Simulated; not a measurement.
# HfTe2 monolayer (1T): modes against uniaxial strain along a, the zigzag direction, with the width clamped, part 2 of 2

Wanted: the shifts of the zone-centre modes of HfTe2 monolayer (1T) with strain.

DFT PBEsol, scalar-relativistic, plane waves, PAW; PAW set soft_1.

So far. Step 4 (Tight relaxation): The largest force component left is 0.0058 meV/Å, within the tolerances set.

### Step 5. Modes at rest

Phonons follow from the second derivative of the energy, found here by linear response.

The modes at rest are the reference of the series.

The input, input.yaml:

```yaml
crystal:
  lattice:
    - [3.8802843735, 0.0, 0.0]
    - [-1.9401421868, 3.3604248414, 0.0]
    - [0.0, 0.0, 30.424]
  atoms:
    - { symbol: Hf, position: [0.0, 0.0, 0.328687878] }
    - { symbol: Te, position: [0.3333333333, 0.6666666667, 0.3872389962] }
    - { symbol: Te, position: [0.6666666667, 0.3333333333, 0.2701367598] }
  periodic: [true, true, false]
kpoints:
  mp_grid: { grid: [12, 12, 1] }
hamiltonian:
  xc: pbesol
  pseudopotentials: { kind: paw, paw: { folder: soft_1 }, xc_functional: pbe }
scf:
  occupations: { method: methfessel_paxton, width: 0.2 }
output:
  eigenvalues: true
phonons:
  method: dfpt
```

Command:

```sh
$ dft run input.yaml --threads 4 --pin off --max-ram 16384MiB --backend cpu --events-out ev --progress --plain --runs-dir out
```

Numbers of over 12 decimals in the logs are rounded to 6 here.

The program printed:

```text
Warning: crystal.symmetry: narrowed to the stabiliser of the run's FFT grids — unitary ops 12 → 6. A phonons.method: dfpt run fills in the rows of the dynamical matrix that it does not solve by its symmetry operations, which is exact only for operations that map its FFT grids onto themselves: filled in by any other, the frequencies could depend on the order in which like atoms are typed, or, by more than the grids' own error, on where the crystal sits among the grids' points. Excluded: 6 operations. The run can therefore solve more perturbations, solve them on more k-points, or both, and cost more. [rest of the remark cut]
[...]
Crystal: 3 atoms, lattice volume = 396.711 Å³
Basis set: ecut = 420 eV, 7853 PW (Γ), exchange–correlation on 54×54×432 points (8 copies of the dense FFT grid, shifted against one another)
Bands: 35, of which v1, the nominal top of the filled ones, is band 29 counted from 1 (28 counted from 0)
Symmetry: 12 space group operations
k-points: 43 of 144 (irreducible under 2 space group operations, time reversal used)
[...]
SCF iter  11: F=-29404.317226 eV  HF=-29404.317226 eV  |F-HF|=6.40e-10  |Δ(HF+E_count)|=   3.09e-9  S|Δr|=    0.00e0  Δρ=3.96e-8  dr2=4.01e-12  ethr=1.00e-12  ⟨swp⟩=21.1  Hψ=14203  notcnv=0
SCF 1 converged in 11 iterations: F = -29404.317226 eV  dr2 = 4.01e-12
[...]
DFPT response loops at Γ: preconditioner auto → none (partly filled bands, converged f_vac=0.756); β = 0.50; Broyden in place of MSR1
SCF converged after 11 iterations
[...]
Free energy (F): -29404.317226 eV
[...]
Internal energy: -29404.316014 eV  (E = F + TS)
E sigma→0 (E₀):  -29404.316923 eV
Entropy (-TS):   -0.001213 eV (-0.404 meV/atom)
Fermi energy:    -4.760967 eV
[...]
--- Band table (eV; the first three rows and the last of 43) ---
  k-point 0: bands = [... 25 lower, -6.7000, -6.2968, -4.2022, -4.2022, -3.8184, -3.7608, -3.7608, -0.8105, ... 2 higher]
  k-point 1: bands = [... 25 lower, -6.6768, -6.0125, -5.0804, -4.6416, -3.8574, -3.3275, -3.3265, -0.9699 (-0.9699°), ... 2 higher]
  k-point 2: bands = [... 25 lower, -6.6341, -6.3379, -5.8052, -5.1533, -4.0691, -2.9715, -2.8458, -1.4307 (-1.4307°), ... 2 higher]
  k-point 42: bands = [... 25 lower, -7.6387, -7.3505, -7.2350, -6.5706, -3.2698, -3.0581, -2.0523, -1.4979, ... 2 higher]
  ° read free of the cell's end (the report's vacuum.weakly_bound_levels)
--- Phonons (Γ-DFPT): 6 representative perturbations + reference, on 43 of 144 k-points (Σ response iterations 27) ---
  ASR residual: 9.548e-5 → 0.000e0 eV/Å²; symmetrization residual: 1.482e-4 eV/Å²
  The last average, over the group as it would stand without the narrowing to the FFT grids, took up to 1.851e-5 eV/Å² of the zone centre's force constants
  ASR residual per site (eV/Å²): 5.46e-6 2.52e-5 9.55e-5
  Γ frequencies (cm⁻¹): 0.00 0.00 0.00 101.05 101.05 102.24 102.24 142.60 182.10
  non-analytic LO–TO correction: not included (Born effective charges unavailable; polar crystals: no LO–TO splitting at Γ)
```

The job ended after 2.3 min (4 threads of Arm Neoverse V1, shared host; peak memory 2.1 GiB).

This step gave:

```yaml
sum_rule_residual_before_enforcement: 9.55e-5 eV/Å²
point_group: -3m
highest_optical_mode_at_the_zone_centre_no_lo_to_term: 182.1 cm⁻¹
lowest_optical_zone_centre_mode: 101.0 cm⁻¹
```

Patterns of degenerate modes are one choice out of their space. The modes at Γ (shares of kinetic energy by element, %):

```csv
mode,frequency (cm⁻¹),symmetry,Hf %,Te %
1,0.0,acoustic,41,59
2,0.0,acoustic,41,59
3,0.0,acoustic,41,59
4,101.0,Eg,0,100
5,101.0,Eg,0,100
6,102.2,Eu,59,41
7,102.2,Eu,59,41
8,142.6,A1g,0,100
9,182.1,A2u,59,41
```

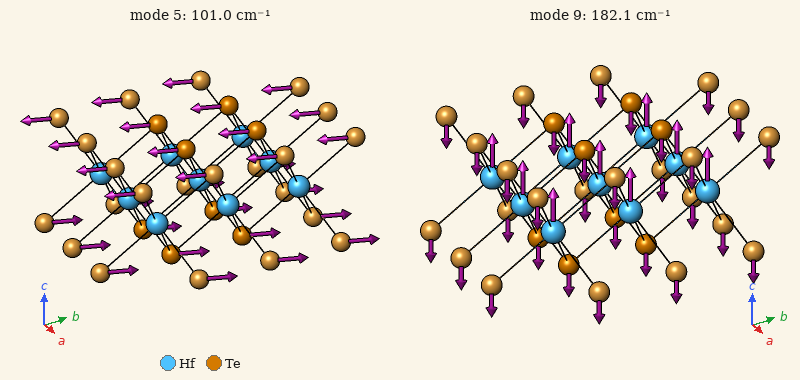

Displacement patterns of modes 5 and 9 at Γ; arrows are exaggerated. 2×2×1 cells are drawn. Some periodic images of atoms are drawn too.

Before it was imposed, the acoustic sum rule was missed by 9.5e-5 eV/Å². Small misses are needed for a sound result but don't prove that mesh and cutoff are converged. The lowest optical mode is real, 101 cm⁻¹.

### Step 6. Relaxation of a member: uniaxial strain of +5 % along a, the zigzag direction, with the width clamped

The cell takes a uniaxial strain of +5 % along a, the zigzag direction, with the width clamped. The cell is held, and the atoms relax in it.

input.yaml, the sections that differ from step 5:

```yaml
crystal:
  lattice:
    - [4.074298592, 0.0, 0.0]
    - [-2.037149296, 3.3604248414, 0.0]
    - [0.0, 0.0, 30.424]
  atoms:
    - { symbol: Hf, position: [0.0, 0.0, 0.328687878] }
    - { symbol: Te, position: [0.3371195047, 0.6742390093, 0.3860276759] }
    - { symbol: Te, position: [0.6628804953, 0.3257609907, 0.2713480801] }
  periodic: [true, true, false]
output:
  forces: true
  stress: true
  eigenvalues: true
relax:
  adjacent_minimum: "off"
  f_tol: 0.001
  max_steps: 60
# kpoints, hamiltonian, scf: as in step 5
# phonons: removed
```

The program printed:

```text
[...]
--- Relaxed structure (4 steps of the walk, 3 accepted, 0 SCFs on fresh bases) ---
  F+E_penalty+E_count = -29404.27401797 eV   max|allowed force component| = 2.424e-4 eV/Å
  cell:  # Å, volume = 416.5464 Å³
    - [4.074298592, 0.0, 0.0]
    - [-2.037149296, 3.3604248414, 0.0]
    - [0.0, 0.0, 30.424]
  atoms:
    - { symbol: Hf, position: [0.0, 0.0, 0.328688] }
    - { symbol: Te, position: [0.338015, 0.676030, 0.385730] }
    - { symbol: Te, position: [0.661985, 0.323970, 0.271646] }
[key lines of the parts left out:]
SCF converged after 5 iterations
Free energy (F): -29404.274018 eV
Fermi energy:    -4.815734 eV
P = ½ c Tr σ = -1.1977 N/m
```

Wall time 47 s (4 threads); peak memory 1 GiB.

The steps of the relaxation:

```csv
step,energy less that of the first step (eV),largest force component (eV/Å)
1,0.0000,0.0775
2,0.0014,0.1374
3,-0.0009,0.0036
4,-0.0009,0.0002
```

Relaxation step 2 was tried and not accepted.

The run keeps the 4 symmetry operations that it works with, so distortions that break them were not tested.

The atoms that moved most (Å):

```csv
atom,dx,dy,dz,length
Te2,0.000,0.006,-0.009,0.011
Te3,0.000,-0.006,0.009,0.011
```

Final coordinates:

```cif
data_structure
_symmetry_space_group_name_H-M 'P 1'
_symmetry_Int_Tables_number 1
_cell_length_a 4.0743
_cell_length_b 3.9297
_cell_length_c 30.4240
_cell_angle_alpha 90.000
_cell_angle_beta 90.000
_cell_angle_gamma 121.225
_cell_volume 416.55
loop_
_atom_site_label
_atom_site_type_symbol
_atom_site_fract_x
_atom_site_fract_y
_atom_site_fract_z
_atom_site_occupancy
Hf1 Hf 0.00000 0.00000 0.32869 1
Te2 Te 0.33802 0.67603 0.38573 1
Te3 Te 0.66198 0.32397 0.27165 1
```

This step gave:

```yaml
area_per_atom: 4.564 Å²
```

The largest force component left is 0.24 meV/Å.

### Step 7. Zone-centre modes of the member: uniaxial strain of +5 % along a, the zigzag direction, with the width clamped

The zone-centre modes follow for uniaxial strain of +5 % along a, the zigzag direction, with the width clamped.

input.yaml, the sections that differ from step 6:

```yaml
crystal:
  lattice:
    - [4.074298592, 0.0, 0.0]
    - [-2.037149296, 3.3604248414, 0.0]
    - [0.0, 0.0, 30.424]
  atoms:
    - { symbol: Hf, position: [0.0, 0.0, 0.328687878] }
    - { symbol: Te, position: [0.338015225, 0.67603045, 0.385729699] }
    - { symbol: Te, position: [0.661984775, 0.32396955, 0.271646057] }
  periodic: [true, true, false]
output:
  eigenvalues: true
phonons:
  method: dfpt
# kpoints, hamiltonian, scf: as in step 6
# relax: removed
```

The program printed:

```text
[...]
Crystal: 3 atoms, lattice volume = 416.546 Å³
Basis set: ecut = 420 eV, 8205 PW (Γ), exchange–correlation on 60×60×432 points (8 copies of the dense FFT grid, shifted against one another)
Bands: 35, of which v1, the nominal top of the filled ones, is band 29 counted from 1 (28 counted from 0)
Symmetry: 4 space group operations
k-points: 43 of 144 (irreducible under 2 space group operations, time reversal used)
[...]
SCF iter  12: F=-29404.274018 eV  HF=-29404.274018 eV  |F-HF|=4.37e-10  |Δ(HF+E_count)|=  7.35e-10  S|Δr|=    0.00e0  Δρ=2.03e-8  dr2=1.84e-12  ethr=1.00e-12  ⟨swp⟩=20.5  Hψ=11461  notcnv=0
SCF 1 converged in 12 iterations: F = -29404.274018 eV  dr2 = 1.84e-12
[...]
SCF converged after 12 iterations
[...]
Free energy (F): -29404.274018 eV
[...]
Internal energy: -29404.271249 eV  (E = F + TS)
E sigma→0 (E₀):  -29404.273326 eV
Entropy (-TS):   -0.002769 eV (-0.923 meV/atom)
Fermi energy:    -4.815746 eV
[...]
--- Band table (eV; the first three rows and the last of 43) ---
  k-point 0: bands = [... 25 lower, -6.8361, -6.1639, -4.6700, -4.3648, -4.1220, -3.8246, -3.7914, -0.9489 (-0.9492°), ... 2 higher]
  k-point 1: bands = [... 25 lower, -7.1098, -5.9147, -5.1481, -5.0873, -3.8721, -3.7106, -3.4361, -1.0918 (-1.0918°), ... 2 higher]
  k-point 2: bands = [... 25 lower, -7.0692, -6.3364, -5.7043, -5.6098, -4.0762, -3.2225, -3.0931, -1.5289 (-1.5289°), ... 2 higher]
  k-point 42: bands = [... 25 lower, -7.7637, -7.4206, -7.1769, -6.5201, -3.3949, -3.0378, -2.7473, -1.5311, ... 2 higher]
  ° read free of the cell's end (the report's vacuum.weakly_bound_levels)
[...]
ASR residual: 2.733e-4 → 0.000e0 eV/Å²; symmetrization residual: 7.212e-6 eV/Å²
[...]
ASR residual per site (eV/Å²): 2.73e-4 1.95e-4 8.83e-5
  Γ frequencies (cm⁻¹): 0.00 0.00 0.00 91.04 96.68 100.96 101.83 137.32 175.27
[...]
```

It took 3.3 min on 4 threads; peak memory 2.3 GiB; 13 min of CPU time.

This step gave:

- sum-rule residual before enforcement: 2.73e-4 eV/Å²
- point group: 2/m
- highest optical mode at the zone centre (no LO-TO term): 175.3 cm⁻¹
- lowest optical zone-centre mode: 91.04 cm⁻¹

Patterns of degenerate modes are one choice out of their space. The modes at Γ (shares of kinetic energy by element, %):

```csv
mode,frequency (cm⁻¹),symmetry,Hf %,Te %
1,0.0,acoustic,41,59
2,0.0,acoustic,41,59
3,0.0,acoustic,41,59
4,91.0,Bu,59,41
5,96.7,Au,59,41
6,101.0,Bg,0,100
7,101.8,Ag,0,100
8,137.3,Ag,0,100
9,175.3,Bu,59,41
```

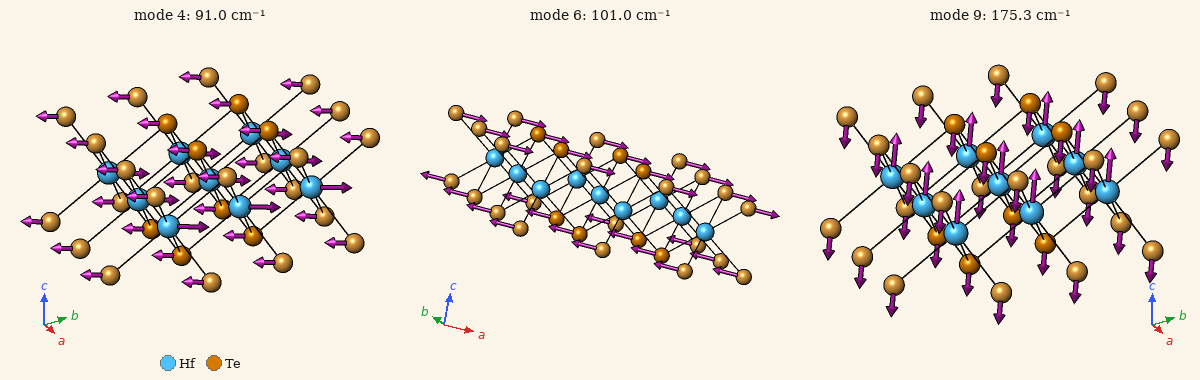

Displacement patterns of modes 4, 6 and 9 at Γ; arrows are exaggerated. 2×2×1 cells are drawn. Some periodic images of atoms are drawn too.

The lowest optical mode is real, 91.0 cm⁻¹, and the highest lies at 175.3 cm⁻¹.

For the highest optical mode at the zone centre (no LO-TO term), step 5 gave 182 cm⁻¹; this run, with strain 5 %, gives 175 cm⁻¹ (-4 %).

### Step 8. A member of the series: uniaxial strain of -3 % along a, the zigzag direction, with the width clamped

The cell takes a uniaxial strain of -3 % along a, the zigzag direction, with the width clamped. The cell is held, and the atoms relax in it.

input.yaml, the sections that differ from step 7:

```yaml
crystal:
  lattice:
    - [3.7638758424, 0.0, 0.0]
    - [-1.8819379212, 3.3604248414, 0.0]
    - [0.0, 0.0, 30.424]
  atoms:
    - { symbol: Hf, position: [0.0, 0.0, 0.328687878] }
    - { symbol: Te, position: [0.3313464876, 0.6626929752, 0.3877928662] }
    - { symbol: Te, position: [0.6686535124, 0.3373070248, 0.2695828898] }
  periodic: [true, true, false]
output:
  forces: true
  stress: true
  eigenvalues: true
relax:
  adjacent_minimum: "off"
  f_tol: 0.001
  max_steps: 60
# kpoints, hamiltonian, scf: as in step 7
# phonons: removed
```

The program printed:

```text
[...]
Crystal: 3 atoms, lattice volume = 384.810 Å³
Basis set: ecut = 420 eV, 7553 PW (Γ), exchange–correlation on 54×54×432 points (8 copies of the dense FFT grid, shifted against one another)
Bands: 35, of which v1, the nominal top of the filled ones, is band 29 counted from 1 (28 counted from 0)
Symmetry: 4 space group operations
[...]
--- Relaxed structure (5 steps of the walk, 4 accepted, 0 SCFs on fresh bases) ---
  F+E_penalty+E_count = -29404.29682788 eV   max|allowed force component| = 6.010e-5 eV/Å
  cell:  # Å, volume = 384.8095 Å³
    - [3.7638758424, 0.0, 0.0]
    - [-1.8819379212, 3.3604248414, 0.0]
    - [0.0, 0.0, 30.424]
  atoms:
    - { symbol: Hf, position: [0.0, 0.0, 0.328688] }
    - { symbol: Te, position: [0.330331, 0.660663, 0.388087] }
    - { symbol: Te, position: [0.669669, 0.339337, 0.269288] }
[key lines of the parts left out:]
SCF converged after 5 iterations
Free energy (F): -29404.296828 eV
Fermi energy:    -4.750476 eV
P = ½ c Tr σ = 0.9841 N/m
```

It took 49 s on 4 threads; peak memory 0.97 GiB; 3.2 min of CPU time.

Step by step:

```csv
step,energy less that of the first step (eV),largest force component (eV/Å)
1,0.0000,0.0908
2,0.0020,0.1682
3,-0.0010,0.0035
4,-0.0010,0.0028
5,-0.0010,0.0001
```

Relaxation step 2 was tried and not accepted.

The run keeps the 4 symmetry operations that it works with, so distortions that break them were not tested.

The atoms that moved most (Å):

```csv
atom,dx,dy,dz,length
Te3,0.000,0.007,-0.009,0.011
Te2,0.000,-0.007,0.009,0.011
```

Final coordinates:

```xyz
3
Lattice="3.7639 0.0000 0.0000 -1.8819 3.3604 0.0000 0.0000 0.0000 30.4240" Properties=species:S:1:pos:R:3
Hf    0.0000    0.0000   10.0000
Te    0.0000    2.2201   11.8072
Te    1.8819    1.1403    8.1928
```

This step gave:

* area per atom: 4.216 Å²

The largest force component left is 0.060 meV/Å.

### Step 9. Modes of this member: uniaxial strain of -3 % along a, the zigzag direction, with the width clamped

The zone-centre modes follow for uniaxial strain of -3 % along a, the zigzag direction, with the width clamped.

input.yaml, the sections that differ from step 8:

```yaml
crystal:
  lattice:
    - [3.7638758424, 0.0, 0.0]
    - [-1.8819379212, 3.3604248414, 0.0]
    - [0.0, 0.0, 30.424]
  atoms:
    - { symbol: Hf, position: [0.0, 0.0, 0.328687878] }
    - { symbol: Te, position: [0.3303314156, 0.6606628313, 0.3880873609] }
    - { symbol: Te, position: [0.6696685844, 0.3393371687, 0.2692883951] }
  periodic: [true, true, false]
output:
  eigenvalues: true
phonons:
  method: dfpt
# kpoints, hamiltonian, scf: as in step 8
# relax: removed
```

The program printed:

```text
[...]
Crystal: 3 atoms, lattice volume = 384.810 Å³
Basis set: ecut = 420 eV, 7553 PW (Γ), exchange–correlation on 54×54×432 points (8 copies of the dense FFT grid, shifted against one another)
Bands: 35, of which v1, the nominal top of the filled ones, is band 29 counted from 1 (28 counted from 0)
Symmetry: 4 space group operations
[...]
k-point 42: bands = [... 25 lower, -7.5554, -7.2901, -7.2624, -6.5823, -3.1915, -3.0831, -1.5988, -1.4479, ... 2 higher]
  ° read free of the cell's end (the report's vacuum.weakly_bound_levels)
[...]
ASR residual: 2.315e-4 → 0.000e0 eV/Å²; symmetrization residual: 3.008e-5 eV/Å²
[...]
ASR residual per site (eV/Å²): 2.31e-4 6.05e-5 1.58e-4
  Γ frequencies (cm⁻¹): 0.00 0.00 0.00 99.97 100.32 100.41 104.56 145.11 186.37
[...]
[key lines of the parts left out:]
SCF converged after 12 iterations
Free energy (F): -29404.296828 eV
Fermi energy:    -4.750475 eV
```

Wall time 2.9 min (4 threads); peak memory 2.1 GiB; 11 min of CPU time.

Numbers from this step:

```
sum-rule residual before enforcement                    : 2.31e-4 eV/Å²
highest optical mode at the zone centre (no LO-TO term) : 186.4 cm⁻¹
lowest optical zone-centre mode                         : 99.97 cm⁻¹
```

Patterns of degenerate modes are one choice out of their space. The modes at Γ (shares of kinetic energy by element, %):

```csv
mode,frequency (cm⁻¹),symmetry,Hf %,Te %
1,0.0,acoustic,41,59
2,0.0,acoustic,41,59
3,0.0,acoustic,41,59
4,100.0,Bg,0,100
5,100.3,Au,59,41
6,100.4,Ag,0,100
7,104.6,Bu,59,41
8,145.1,Ag,0,100
9,186.4,Bu,59,41
```

The lowest optical mode is real, 100.0 cm⁻¹, and the highest lies at 186.4 cm⁻¹.

For the highest optical mode at the zone centre (no LO-TO term), step 5 gave 182 cm⁻¹; this run, with strain -3 %, gives 186 cm⁻¹ (+2 %).

### Step 10. All members side by side

The members are set side by side, also those not shown above.

Energies are extrapolated to zero smearing, and E0 is that at rest; the cell is clamped and the atoms are relaxed; all runs use 12×12×1 k points and Methfessel-Paxton smearing of 0.2 eV. State of the crystal along the series:

```csv
strain (%),E - E0 (meV/atom)
-3,6.681
-2,2.816
-1,0.5726
0,0
1,0.7515
2,2.57
3,5.423
4,9.398
5,14.53
```

Optical modes are counted from below at rest and tracked from member to member by their patterns, and modes that stay within 0.3 cm⁻¹ of each other stand once; labels, where given, are those at rest, then, where named, those of the strained cell; the cell is clamped and the atoms are relaxed; all runs use 12×12×1 k points and Methfessel-Paxton smearing of 0.2 eV. Optical modes along the series:

```csv
strain (%),optical mode 1 Eg to Bg single part (cm⁻¹),optical mode 2 Eg to Ag single part (cm⁻¹),optical mode 3 Eu to Bu single part (cm⁻¹),optical mode 4 Eu to Au single part (cm⁻¹),optical mode 5 A1g to Ag (cm⁻¹),optical mode 6 A2u to Bu (cm⁻¹)
-3,99.97,100.4,104.6,100.3,145.1,186.4
-2,100.5,100.7,102.9,100.5,145.2,185.3
-1,100.9,100.9,102.9,102,144.4,183.7
0,101,101,102.2,102.2,142.6,182.1
1,101.1,101.2,100,101.4,141,180.8
2,101.1,101.4,97.11,100.5,139.9,179.5
3,101.2,101.5,94.63,99.83,139,178.2
4,101.1,101.7,92.84,98.79,138.2,176.7
5,101,101.8,91.04,96.68,137.3,175.3
```

Value and slope at zero strain of a cubic (a lower polynomial where under five rows exist) through the rows within 2 % of rest. Slopes at rest:

```csv
mode,frequency (cm⁻¹),shift per percent of strain (cm⁻¹)
optical mode 1 Eg to Bg single part,101.1,0.08
optical mode 2 Eg to Ag single part,101.1,0.16
optical mode 3 Eu to Bu single part,102.1,-1.44
optical mode 4 Eu to Au single part,102.2,-0.4
optical mode 5 A1g to Ag,142.7,-1.83
optical mode 6 A2u to Bu,182.1,-1.47
```

### Step 11. Summary of results

```yaml
members: 9
highest_optical_mode_at_the_zone_centre_no_lo_to_term_at_rest: 182.1 cm⁻¹
optical_mode_3_eu_to_bu_single_part_shift_per_percent: -1.44 cm⁻¹
optical_mode_4_eu_to_au_single_part_shift_per_percent: -0.40 cm⁻¹
optical_mode_5_a1g_to_ag_shift_per_percent: -1.83 cm⁻¹
optical_mode_6_a2u_to_bu_shift_per_percent: -1.47 cm⁻¹
```

What this shows: The strain lowers the symmetry: the level at 102.2 cm⁻¹ splits, into 91.0 and 96.7 cm⁻¹ at +5 %. Within 2 % of rest several modes bend away from a straight line, so single slopes hold only near rest. The width is clamped, so the contraction across the strain that a free sheet shows is left out. These are harmonic frequencies at zero temperature: anharmonic shifts, linewidths and thermal expansion are left out. Spin-orbit coupling is left out, which can matter for the heavy elements here. With no gap, or one that is small against the smearing, the frequencies hang on the k mesh and the smearing, most of all near Kohn anomalies. A semilocal functional can close a gap that the real compound would have, so the metallic treatment may be an artefact of the level. The starting cell was built on a prototype and not taken from a measurement. The PAW files were made for PBE; the program adapts parts of them to the functional of the run, but their partial waves stay those of PBE, an approximation that was not tested in this session. Only the zone centre was solved, so an instability at another wavevector cannot show here.

[Logs are printed without paths, hosts, clocks, repeated set-up lines and the standing remarks that a program may print on its own settings, such as how far it seeks lower states.]

[Hosts, paths, dates, database ids (printed as entryN), source tags and the programs' standing remarks are cut or masked in the printed files.]
